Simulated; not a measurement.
# States layer by layer in Te/Mo(110)

The density of states of Te/Mo(110), projected onto the atoms of each layer (LDA, 6 × 6 k-points in the plane). Symbols along the top name the layers, the dashed line is the Fermi level. The brightest or darkest 1 % of values share one colour.

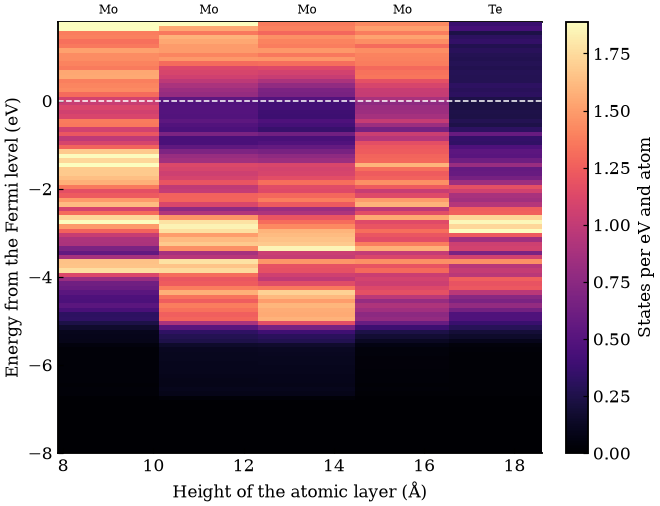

The filled Te states in this window gather around −2.7 eV: 44 % of them lie within 0.75 eV of it. Within 1 eV of the Fermi level the Mo layer at 9.0 Å has the most states, 1.26 per eV and atom, and the Te layer at 17.6 Å (one atom a cell, where full layers have four) the fewest, 0.29. There is one Te atom to 28.1 Å² of surface. Te sits on the upper face alone, in hollows; whether it would rather sit elsewhere isn't told here. The lower face is bare. Only some of the empty bands were computed, so the map stops below the last of them and may lack states near its top. Spin–orbit coupling is left out.

Measured cost: 5.3 min on 4 threads of Arm Neoverse V2, shared host (relaxation of atoms and DOS, LDA, TeMo16, 17 atoms, k-mesh 6×6×1, cutoff 420 eV).
